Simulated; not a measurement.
## Run report: Si16C, molecular dynamics (part 1 of 2)

- system: Si16C (defect cell, 17 atoms in the cell)
- method: DFT PBEsol, scalar-relativistic, plane waves, PAW, PAW set soft_1, spin-polarised

One setting was made poor on purpose. It belongs to a series of runs on one base structure; here: dynamics from the start. Figures and captions count atoms from 1; the log counts them from 0 in places.

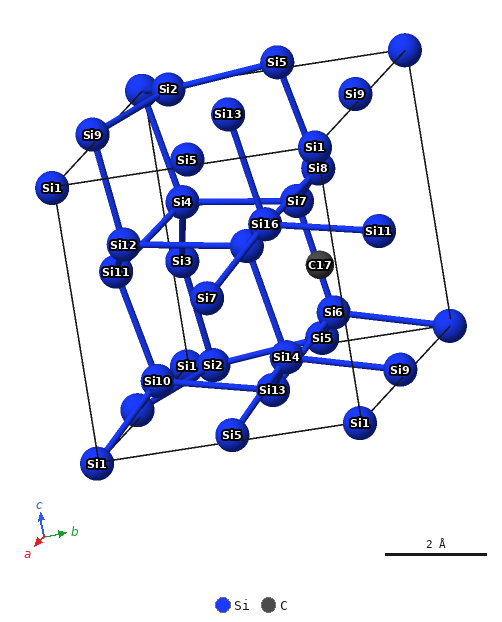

Fig. 1: The starting structure (ball-and-stick view of the cell of the calculation, seen slightly off an axis; atoms are numbered from 1 in the order of the input).

## The input
```yaml
accuracy: low
crystal:
  lattice:
    - [0.0, 5.43, 5.43]
    - [5.43, 0.0, 5.43]
    - [5.43, 5.43, 0.0]
  atoms:
    - { symbol: Si, position: [-0.01198636, -0.01173548, -0.00727763] }
    - { symbol: Si, position: [0.1512207, 0.15135944, 0.03104127] }
    - { symbol: Si, position: [0.06473337, 0.06466601, 0.3903766] }
    - { symbol: Si, position: [0.12510679, 0.12528969, 0.61689323] }
    - { symbol: Si, position: [-0.01949396, 0.50443799, 0.01755081] }
    - { symbol: Si, position: [0.11748491, 0.61637524, 0.14227569] }
    - { symbol: Si, position: [-0.01870915, 0.49384354, 0.51601221] }
    - { symbol: Si, position: [0.0798753, 0.63134954, 0.64889626] }
    - { symbol: Si, position: [0.50443854, -0.0192524, 0.01716482] }
    - { symbol: Si, position: [0.61608963, 0.11745499, 0.14240735] }
    - { symbol: Si, position: [0.49371226, -0.01870892, 0.51617163] }
    - { symbol: Si, position: [0.63164369, 0.07994543, 0.64853026] }
    - { symbol: Si, position: [0.49092513, 0.49094103, 0.01048857] }
    - { symbol: Si, position: [0.60661577, 0.60680292, 0.15346919] }
    - { symbol: Si, position: [0.47398168, 0.47408057, 0.52935982] }
    - { symbol: Si, position: [0.60805186, 0.60799553, 0.63619175] }
    - { symbol: C, position: [0.90171615, 0.90153586, 0.54921197] }
magnetization:
  spin_polarized: true
basis:
  ecutwfc: 420.0
kpoints:
  mp_grid: { grid: [2, 2, 2] }
hamiltonian:
  xc: pbesol
  pseudopotentials: { kind: paw, paw: { folder: soft_1 } }
scf:
  occupations: { method: fermi_dirac, width: 0.02 }
  lower_state_search: "off"
  max_iter: 90
md:
  timestep: 1
  n_steps: 200
  ensemble: nvt_nose_hoover
  temperature: 2400.0
  initial_velocities: maxwell_boltzmann
  seed: 243942
  nose_hoover: { tau: 3.0, chain_length: 1 }
```

Launch command:
```bash
dft run input.yaml --threads 1 --pin off --max-ram 3072MiB --backend cpu --events-out ev --progress --plain --runs-dir out
```

## The program's output
```
Warning: md: disabling space-group detection — thermal motion breaks the input geometry's symmetry, so no spatial operation reduces the k-mesh or symmetrises the density; time reversal is kept, so that k and −k are solved as one point where they differ and the mesh holds both, and exact exchange and, on two spinor components, a DFT+U term hold to it where the run has them: on two components no moment then forms, and a state that bears one, which a typed moment (crystal.atoms[].spin; refused beside efield: under a hybrid functional) reaches, can lie lower, under hf by electronvolts; crystal.symmetry.detect: false (a key that needs symmetry detection or time reversal refuses this as the deck is read) with time_reversal: false beside it drops time reversal too
Warning: [file] the record states the generating functional pbe (its physics header spells it `PBE`), which answers neither for hamiltonian.xc's functional nor for the pbesol family's — results may be inconsistent (PPs are generated against a specific XC)
Warning: [file] the record states the generating functional pbe (its physics header spells it `PBE`), which answers neither for hamiltonian.xc's functional nor for the pbesol family's — results may be inconsistent (PPs are generated against a specific XC)
Engine: dft, x86_64-unknown-linux-gnu
Pseudopotentials: kind: paw
Pseudopotential: Si, paw, valence charge 4, recommended cutoff 420 eV (normal), [file]
Pseudopotential: C, paw, valence charge 4, recommended cutoff 420 eV (normal), [file]
Functional definition: PBEsol
  exchange = pbesol_x
  correlation = pbesol_c
Crystal: 17 atoms, lattice volume = 320.206 Å³
Basis set: ecut = 420 eV, 6231 PW (Γ), exchange–correlation on 108×108×108 points (8 copies of the dense FFT grid, shifted against one another)
Bands: 51, of which v1, the nominal top of the filled ones, is band 34 counted from 1 (33 counted from 0)
Symmetry: 1 space group operations
k-points: 8
Non-local potential: Si, projectors of the file, l = 0: 2, l = 1: 2, l = 2: 1
Non-local potential: C, projectors of the file, l = 0: 2, l = 1: 2, l = 2: 1
PAW form: soft (Blöchl's): semilocal exchange-correlation on the pseudo side does not see the compensation charge
PAW frozen core: Si, regenerated for the run's functional, and the local potential with it (the file was generated under x = pbe(κ = 0.804, μ = 0.2195149727645171), c = pbe(β = 0.06672455060314922))
PAW frozen core: C, regenerated for the run's functional, and the local potential with it (the file was generated under x = pbe(κ = 0.804, μ = 0.2195149727645171), c = pbe(β = 0.06672455060314922))
PAW one-centre angular grid: Si, 110 points (default); XC on 64 Gauss nodes
PAW one-centre angular grid: C, 110 points (default); XC on 64 Gauss nodes
Initial density: superposition of atomic densities (chi_scale 0.1, normalization cell, long waves kept (reshape's long-wave potential 0.13 eV rms))
Initial wavefunctions: pseudopotential atomic-orbital guess
Functional: x = pbesol(κ = 0.804, μ = 0.12345679012345678), c = pbesol(β = 0.046)
SCF iter   1: F=—  HF=-10188.994623 eV  |F-HF|=—  |Δ(HF+E_count)|=         —  Δρ=2.77e-2 (↑2.77e-2 ↓2.77e-2)  dr2=1.12e1  dr2_m=0.00e0  M=0.000 μB ∫|m|=0.000 μB  β_m=0.30  ethr=3.10e-3  ⟨swp⟩=9.9  Hψ=2446  notcnv=0  defer=18
preconditioner: auto → Resta (q_TF=auto, 2.107 Å⁻¹)  ε∞=5.3  [insulator: Δε(μ)=0.163 eV  Ē_g=8.248 eV  σ=0.020 eV  W_gap=0.97  n_scr=58 (ndim 8)  ℏωp=17.1 eV  f_vac=0.000  D(μ)=0.41/eV (n_scr^D=0)  ε∞_Penn≈5.3]
spin=Collinear: Resta preconditioning applied to the charge; magnetization (m = ρ↑ − ρ↓) channel mixes plain (no charge-response kernel on spin).
SCF iter   2: F=—  HF=-10187.162220 eV  |F-HF|=—  |Δ(HF+E_count)|=    1.83e0  Δρ=1.84e-2 (↑1.84e-2 ↓1.84e-2)  dr2=4.43e0  dr2_m=0.00e0  M=0.000 μB ∫|m|=0.000 μB  β_m=0.53  ethr=3.10e-3  ⟨swp⟩=2.6  Hψ=823  notcnv=0  defer=63
SCF iter   3: F=—  HF=-10177.481922 eV  |F-HF|=—  |Δ(HF+E_count)|=    9.68e0  Δρ=1.78e-2 (↑1.65e-2 ↓1.78e-2)  dr2=5.11e-1  dr2_m=8.18e-1  M=8.851 μB ∫|m|=8.851 μB  ethr=3.10e-3  ⟨swp⟩=2.5  Hψ=673  notcnv=0  defer=63
Mixer restart at iter 3: flushing history
SCF iter   4: F=—  HF=-10184.790158 eV  |F-HF|=—  |Δ(HF+E_count)|=         —  Δρ=1.62e-2 (↑1.38e-2 ↓1.62e-2)  dr2=3.78e-1  dr2_m=5.89e-1  M=0.939 μB ∫|m|=0.995 μB  β_m=0.53  ethr=7.51e-4  ⟨swp⟩=4.1  Hψ=1865  notcnv=0  defer=150
SCF iter   5: F=—  HF=-10185.552263 eV  |F-HF|=—  |Δ(HF+E_count)|=   7.62e-1  Δρ=8.96e-3 (↑7.28e-3 ↓8.96e-3)  dr2=1.32e-1  dr2_m=1.71e-1  M=0.483 μB ∫|m|=0.571 μB  β_m=0.77  ethr=5.56e-4  ⟨swp⟩=2.2  Hψ=1018  notcnv=0  defer=145
SCF iter   6: F=—  HF=-10185.884840 eV  |F-HF|=—  |Δ(HF+E_count)|=   3.33e-1  Δρ=3.04e-3 (↑3.04e-3 ↓1.66e-3)  dr2=1.19e-1  dr2_m=2.43e-3  M=0.192 μB ∫|m|=0.237 μB  β_m=0.64  ethr=1.95e-4  ⟨swp⟩=3.1  Hψ=1450  notcnv=0  defer=145
SCF iter   7: F=—  HF=-10185.871161 eV  |F-HF|=—  |Δ(HF+E_count)|=   1.37e-2  Δρ=1.50e-3 (↑8.38e-4 ↓1.50e-3)  dr2=9.12e-3  dr2_m=3.27e-3  M=0.039 μB ∫|m|=0.110 μB  β_m=0.81  ethr=1.75e-4  ⟨swp⟩=2.8  Hψ=1464  notcnv=0  defer=147
SCF iter   8: F=—  HF=-10185.875566 eV  |F-HF|=—  |Δ(HF+E_count)|=   4.40e-3  Δρ=4.71e-4 (↑3.55e-4 ↓4.71e-4)  dr2=8.18e-4  dr2_m=4.31e-4  M=0.020 μB ∫|m|=0.043 μB  β_m=0.89  ethr=1.34e-5  ⟨swp⟩=2.2  Hψ=1382  notcnv=0  defer=151
Mixer restart at iter 8: flushing history
SCF iter   9: F=—  HF=-10185.876348 eV  |F-HF|=—  |Δ(HF+E_count)|=         —  Δρ=6.04e-5 (↑6.04e-5 ↓6.04e-5)  dr2=6.17e-5  dr2_m=0.00e0  M=0.000 μB ∫|m|=0.000 μB  β_m=0.89  ethr=1.20e-6  ⟨swp⟩=5.9  Hψ=1102  notcnv=0  defer=75
SCF iter  10: F=—  HF=-10185.876301 eV  |F-HF|=—  |Δ(HF+E_count)|=   4.68e-5  Δρ=1.46e-5 (↑1.46e-5 ↓1.46e-5)  dr2=4.66e-6  dr2_m=0.00e0  M=0.000 μB ∫|m|=0.000 μB  β_m=0.94  ethr=9.08e-8  ⟨swp⟩=2.9  Hψ=756  notcnv=0  defer=75
SCF iter  11: F=—  HF=-10185.876301 eV  |F-HF|=—  |Δ(HF+E_count)|=   3.92e-7  Δρ=1.19e-5 (↑1.19e-5 ↓1.19e-5)  dr2=3.32e-6  dr2_m=0.00e0  M=0.000 μB ∫|m|=0.000 μB  β_m=0.83  ethr=6.85e-9  ⟨swp⟩=2.0  Hψ=603  notcnv=0  defer=75
SCF iter  12: F=—  HF=-10185.876301 eV  |F-HF|=—  |Δ(HF+E_count)|=   4.03e-7  Δρ=4.31e-6 (↑4.31e-6 ↓4.31e-6)  dr2=4.97e-7  dr2_m=0.00e0  M=0.000 μB ∫|m|=0.000 μB  β_m=0.77  ethr=4.88e-9  ⟨swp⟩=2.0  Hψ=601  notcnv=0  defer=75
SCF iter  13: F=-10185.876301 eV  HF=-10185.876301 eV  |F-HF|=5.38e-9  |Δ(HF+E_count)|=   3.98e-8  Δρ=9.34e-7 (↑9.34e-7 ↓9.34e-7)  dr2=2.74e-8  dr2_m=0.00e0  M=0.000 μB ∫|m|=0.000 μB  ethr=1.47e-10  ⟨swp⟩=3.2  Hψ=1396  notcnv=0
SCF 1 converged in 13 iterations: F = -10185.876301 eV  dr2 = 2.74e-8
  greatest PAW one-centre occupation: 0.671 electrons in one spin orbital (limit 2), on the C atom at site 16 (counted from 0), in its partial waves of l = 0
md step     0: t =     0.00 fs  T =  2400.0 K  F+E_penalty+E_count = -10185.87630095 eV  E_kin = 4.963584 eV  conserved = -10180.91271700 eV  (13 SCF iters)
Initial density: handed on by an earlier stage of this run
Initial wavefunctions: those handed on with the density
iter 1 solved again at ethr=9.35e-6 eV; its pass at ethr=3.10e-3 eV (dr2=6.36e-3 eV) is discarded
SCF iter   1: F=—  HF=-10185.853568 eV  |F-HF|=—  |Δ(HF+E_count)|=         —  Δρ=7.49e-4 (↑7.49e-4 ↓7.49e-4)  dr2=8.26e-3  dr2_m=0.00e0  M=0.000 μB ∫|m|=0.000 μB  β_m=0.30  ethr=9.35e-6  ⟨swp⟩=5.8  Hψ=2119  notcnv=0  defer=3
preconditioner: auto → Resta (q_TF=auto, 2.107 Å⁻¹)  ε∞=5.6  [insulator: Δε(μ)=0.096 eV  Ē_g=7.985 eV  σ=0.020 eV  W_gap=0.83  n_scr=58 (ndim 8)  ℏωp=17.1 eV  f_vac=0.000  D(μ)=2.58/eV (n_scr^D=14)  ε∞_Penn≈5.6]
spin=Collinear: Resta preconditioning applied to the charge; magnetization (m = ρ↑ − ρ↓) channel mixes plain (no charge-response kernel on spin).
SCF iter   2: F=—  HF=-10185.852179 eV  |F-HF|=—  |Δ(HF+E_count)|=   1.39e-3  Δρ=5.13e-4 (↑5.13e-4 ↓5.13e-4)  dr2=3.50e-3  dr2_m=0.00e0  M=0.000 μB ∫|m|=0.000 μB  β_m=0.57  ethr=9.35e-6  ⟨swp⟩=1.6  Hψ=449  notcnv=0  defer=2
SCF iter   3: F=—  HF=-10185.851242 eV  |F-HF|=—  |Δ(HF+E_count)|=   9.37e-4  Δρ=1.52e-4 (↑1.52e-4 ↓1.52e-4)  dr2=4.19e-4  dr2_m=0.00e0  M=0.000 μB ∫|m|=0.000 μB  β_m=0.53  ethr=5.15e-6  ⟨swp⟩=2.0  Hψ=598  notcnv=0
SCF iter   4: F=—  HF=-10185.851175 eV  |F-HF|=—  |Δ(HF+E_count)|=   6.68e-5  Δρ=4.28e-5 (↑4.28e-5 ↓4.28e-5)  dr2=2.96e-5  dr2_m=0.00e0  M=0.000 μB ∫|m|=0.000 μB  β_m=0.71  ethr=6.16e-7  ⟨swp⟩=2.0  Hψ=678  notcnv=0
SCF iter   5: F=—  HF=-10185.851144 eV  |F-HF|=—  |Δ(HF+E_count)|=   3.12e-5  Δρ=8.88e-6 (↑8.88e-6 ↓8.88e-6)  dr2=1.75e-6  dr2_m=0.00e0  M=0.000 μB ∫|m|=0.000 μB  β_m=0.79  ethr=4.35e-8  ⟨swp⟩=2.1  Hψ=587  notcnv=0
SCF iter   6: F=-10185.851144 eV  HF=-10185.851144 eV  |F-HF|=1.52e-8  |Δ(HF+E_count)|=   3.92e-8  Δρ=2.26e-6 (↑2.26e-6 ↓2.26e-6)  dr2=9.82e-8  dr2_m=0.00e0  M=0.000 μB ∫|m|=0.000 μB  ethr=1.47e-10  ⟨swp⟩=3.4  Hψ=1590  notcnv=0
SCF 2 converged in 6 iterations: F = -10185.851144 eV  dr2 = 9.82e-8
md step     1: t =     1.00 fs  T =  2388.2 K  F+E_penalty+E_count = -10185.85114402 eV  E_kin = 4.939270 eV  conserved = -10180.91256170 eV  (6 SCF iters)
[... from here on the SCF iterations and repeated set-up lines of each step are left out, up to the last step ...]
md step     2: t =     2.00 fs  T =  2357.2 K  F+E_penalty+E_count = -10185.77956440 eV  E_kin = 4.875120 eV  conserved = -10180.91230288 eV  (7 SCF iters)
md step     3: t =     3.00 fs  T =  2315.1 K  F+E_penalty+E_count = -10185.66508018 eV  E_kin = 4.787920 eV  conserved = -10180.91196105 eV  (7 SCF iters)
md step     4: t =     4.00 fs  T =  2272.2 K  F+E_penalty+E_count = -10185.51205292 eV  E_kin = 4.699314 eV  conserved = -10180.91155342 eV  (7 SCF iters)
md step     5: t =     5.00 fs  T =  2239.1 K  F+E_penalty+E_count = -10185.32507283 eV  E_kin = 4.630735 eV  conserved = -10180.91109475 eV  (7 SCF iters)
md step     6: t =     6.00 fs  T =  2224.0 K  F+E_penalty+E_count = -10185.10852047 eV  E_kin = 4.599582 eV  conserved = -10180.91059713 eV  (7 SCF iters)
md step     7: t =     7.00 fs  T =  2232.4 K  F+E_penalty+E_count = -10184.86639418 eV  E_kin = 4.616942 eV  conserved = -10180.91007055 eV  (6 SCF iters)
md step     8: t =     8.00 fs  T =  2265.9 K  F+E_penalty+E_count = -10184.60241589 eV  E_kin = 4.686260 eV  conserved = -10180.90952377 eV  (6 SCF iters)
md step     9: t =     9.00 fs  T =  2322.0 K  F+E_penalty+E_count = -10184.32036118 eV  E_kin = 4.802290 eV  conserved = -10180.90897104 eV  (6 SCF iters)
md step    10: t =    10.00 fs  T =  2393.5 K  F+E_penalty+E_count = -10184.02445435 eV  E_kin = 4.950226 eV  conserved = -10180.90843795 eV  (6 SCF iters)
md step    11: t =    11.00 fs  T =  2468.9 K  F+E_penalty+E_count = -10183.71970274 eV  E_kin = 5.106034 eV  conserved = -10180.90793240 eV  (6 SCF iters)
md step    12: t =    12.00 fs  T =  2533.6 K  F+E_penalty+E_count = -10183.41223344 eV  E_kin = 5.239808 eV  conserved = -10180.90745390 eV  (6 SCF iters)
md step    13: t =    13.00 fs  T =  2573.8 K  F+E_penalty+E_count = -10183.10936596 eV  E_kin = 5.322987 eV  conserved = -10180.90701479 eV  (7 SCF iters)
md step    14: t =    14.00 fs  T =  2580.9 K  F+E_penalty+E_count = -10182.81912464 eV  E_kin = 5.337652 eV  conserved = -10180.90663568 eV  (7 SCF iters)
md step    15: t =    15.00 fs  T =  2554.7 K  F+E_penalty+E_count = -10182.54932817 eV  E_kin = 5.283577 eV  conserved = -10180.90633542 eV  (7 SCF iters)
md step    16: t =    16.00 fs  T =  2504.1 K  F+E_penalty+E_count = -10182.30659884 eV  E_kin = 5.178800 eV  conserved = -10180.90612034 eV  (7 SCF iters)
md step    17: t =    17.00 fs  T =  2443.4 K  F+E_penalty+E_count = -10182.09568743 eV  E_kin = 5.053297 eV  conserved = -10180.90597891 eV  (7 SCF iters)
md step    18: t =    18.00 fs  T =  2388.4 K  F+E_penalty+E_count = -10181.91936511 eV  E_kin = 4.939535 eV  conserved = -10180.90589685 eV  (7 SCF iters)
md step    19: t =    19.00 fs  T =  2352.0 K  F+E_penalty+E_count = -10181.77869336 eV  E_kin = 4.864300 eV  conserved = -10180.90588720 eV  (7 SCF iters)
md step    20: t =    20.00 fs  T =  2342.0 K  F+E_penalty+E_count = -10181.67315777 eV  E_kin = 4.843639 eV  conserved = -10180.90601940 eV  (7 SCF iters)
md step    21: t =    21.00 fs  T =  2359.8 K  F+E_penalty+E_count = -10181.60028057 eV  E_kin = 4.880368 eV  conserved = -10180.90632373 eV  (7 SCF iters)
md step    22: t =    22.00 fs  T =  2400.1 K  F+E_penalty+E_count = -10181.55549769 eV  E_kin = 4.963692 eV  conserved = -10180.90671028 eV  (7 SCF iters)
md step    23: t =    23.00 fs  T =  2452.1 K  F+E_penalty+E_count = -10181.53315238 eV  E_kin = 5.071290 eV  conserved = -10180.90705897 eV  (7 SCF iters)
md step    24: t =    24.00 fs  T =  2501.6 K  F+E_penalty+E_count = -10181.52772487 eV  E_kin = 5.173805 eV  conserved = -10180.90736311 eV  (7 SCF iters)
md step    25: t =    25.00 fs  T =  2534.4 K  F+E_penalty+E_count = -10181.53412987 eV  E_kin = 5.241533 eV  conserved = -10180.90762799 eV  (6 SCF iters)
md step    26: t =    26.00 fs  T =  2539.8 K  F+E_penalty+E_count = -10181.54783063 eV  E_kin = 5.252807 eV  conserved = -10180.90784731 eV  (6 SCF iters)
md step    27: t =    27.00 fs  T =  2514.9 K  F+E_penalty+E_count = -10181.56508956 eV  E_kin = 5.201220 eV  conserved = -10180.90801459 eV  (7 SCF iters)
md step    28: t =    28.00 fs  T =  2464.9 K  F+E_penalty+E_count = -10181.58320032 eV  E_kin = 5.097778 eV  conserved = -10180.90812708 eV  (7 SCF iters)
md step    29: t =    29.00 fs  T =  2401.5 K  F+E_penalty+E_count = -10181.60058362 eV  E_kin = 4.966735 eV  conserved = -10180.90818534 eV  (7 SCF iters)
md step    30: t =    30.00 fs  T =  2339.1 K  F+E_penalty+E_count = -10181.61667749 eV  E_kin = 4.837572 eV  conserved = -10180.90819982 eV  (7 SCF iters)
md step    31: t =    31.00 fs  T =  2290.5 K  F+E_penalty+E_count = -10181.63163402 eV  E_kin = 4.737196 eV  conserved = -10180.90818921 eV  (7 SCF iters)
md step    32: t =    32.00 fs  T =  2265.2 K  F+E_penalty+E_count = -10181.64591128 eV  E_kin = 4.684885 eV  conserved = -10180.90817493 eV  (7 SCF iters)
md step    33: t =    33.00 fs  T =  2267.8 K  F+E_penalty+E_count = -10181.65989850 eV  E_kin = 4.690084 eV  conserved = -10180.90816916 eV  (7 SCF iters)
md step    34: t =    34.00 fs  T =  2297.6 K  F+E_penalty+E_count = -10181.67368502 eV  E_kin = 4.751810 eV  conserved = -10180.90817382 eV  (7 SCF iters)
md step    35: t =    35.00 fs  T =  2349.2 K  F+E_penalty+E_count = -10181.68696502 eV  E_kin = 4.858609 eV  conserved = -10180.90819382 eV  (7 SCF iters)
md step    36: t =    36.00 fs  T =  2412.3 K  F+E_penalty+E_count = -10181.69896681 eV  E_kin = 4.989114 eV  conserved = -10180.90823996 eV  (7 SCF iters)
md step    37: t =    37.00 fs  T =  2472.9 K  F+E_penalty+E_count = -10181.70838051 eV  E_kin = 5.114426 eV  conserved = -10180.90831395 eV  (7 SCF iters)
md step    38: t =    38.00 fs  T =  2516.1 K  F+E_penalty+E_count = -10181.71343209 eV  E_kin = 5.203727 eV  conserved = -10180.90840675 eV  (7 SCF iters)
md step    39: t =    39.00 fs  T =  2530.2 K  F+E_penalty+E_count = -10181.71213298 eV  E_kin = 5.232791 eV  conserved = -10180.90851066 eV  (7 SCF iters)
md step    40: t =    40.00 fs  T =  2510.5 K  F+E_penalty+E_count = -10181.70257525 eV  E_kin = 5.192217 eV  conserved = -10180.90860362 eV  (6 SCF iters)
md step    41: t =    41.00 fs  T =  2461.6 K  F+E_penalty+E_count = -10181.68328105 eV  E_kin = 5.091012 eV  conserved = -10180.90866372 eV  (7 SCF iters)
md step    42: t =    42.00 fs  T =  2395.0 K  F+E_penalty+E_count = -10181.65336104 eV  E_kin = 4.953221 eV  conserved = -10180.90872691 eV  (7 SCF iters)
md step    43: t =    43.00 fs  T =  2325.5 K  F+E_penalty+E_count = -10181.61204066 eV  E_kin = 4.809467 eV  conserved = -10180.90883082 eV  (7 SCF iters)
md step    44: t =    44.00 fs  T =  2266.8 K  F+E_penalty+E_count = -10181.55803637 eV  E_kin = 4.688192 eV  conserved = -10180.90898225 eV  (7 SCF iters)
md step    45: t =    45.00 fs  T =  2229.2 K  F+E_penalty+E_count = -10181.48930679 eV  E_kin = 4.610243 eV  conserved = -10180.90912730 eV  (7 SCF iters)
md step    46: t =    46.00 fs  T =  2218.0 K  F+E_penalty+E_count = -10181.40347178 eV  E_kin = 4.587260 eV  conserved = -10180.90918571 eV  (7 SCF iters)
md step    47: t =    47.00 fs  T =  2234.9 K  F+E_penalty+E_count = -10181.29854865 eV  E_kin = 4.622073 eV  conserved = -10180.90913185 eV  (7 SCF iters)
md step    48: t =    48.00 fs  T =  2276.9 K  F+E_penalty+E_count = -10181.17332538 eV  E_kin = 4.709094 eV  conserved = -10180.90897594 eV  (7 SCF iters)
md step    49: t =    49.00 fs  T =  2337.5 K  F+E_penalty+E_count = -10181.02747664 eV  E_kin = 4.834230 eV  conserved = -10180.90875290 eV  (7 SCF iters)
md step    50: t =    50.00 fs  T =  2405.6 K  F+E_penalty+E_count = -10180.86161083 eV  E_kin = 4.975257 eV  conserved = -10180.90848391 eV  (7 SCF iters)
```

Timing: the PBEsol dynamics run behind this (17 atoms in its input) took 11 min of wall time on one thread of Intel Xeon 6975P-C (Granite Rapids), with a peak memory of 0.68 GiB. The host was shared, so the time is rough. The program was a development build.
